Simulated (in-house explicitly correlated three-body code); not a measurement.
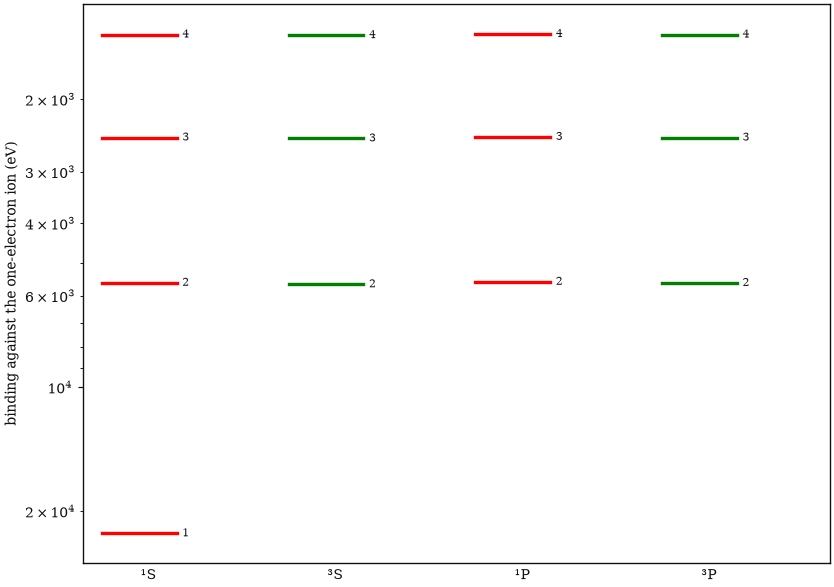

Two electrons around a point charge Z = 41.44. Computed variationally in 260 exponentially correlated functions with an in-house code, non-relativistic, converged to about 10⁻⁸ of the energy. The plot shows the bound S and P states that converged, by term and principal number n, on a logarithmic scale of binding.

Question: Describe the level scheme.

Answer: The ground state is bound by 22.66 keV. The n = 2 states drawn run, from the deepest, 2 ³S (5631 eV), 2 ³P (5589 eV), 2 ¹S (5583 eV), 2 ¹P (5552 eV). Exchange puts 2 ³S below 2 ¹S by 47.7 eV and 2 ³P below 2 ¹P by 36.2 eV. Quantum defects n − (Z − 1)/√(2 E(binding)): 2 ³S 0.012, 2 ³P 0.005, 2 ¹S 0.004, 2 ¹P −0.002.

The calculation behind this took 21 s (wall time) on one thread of AMD EPYC 9R14 (Zen 4). The host was shared with other jobs.
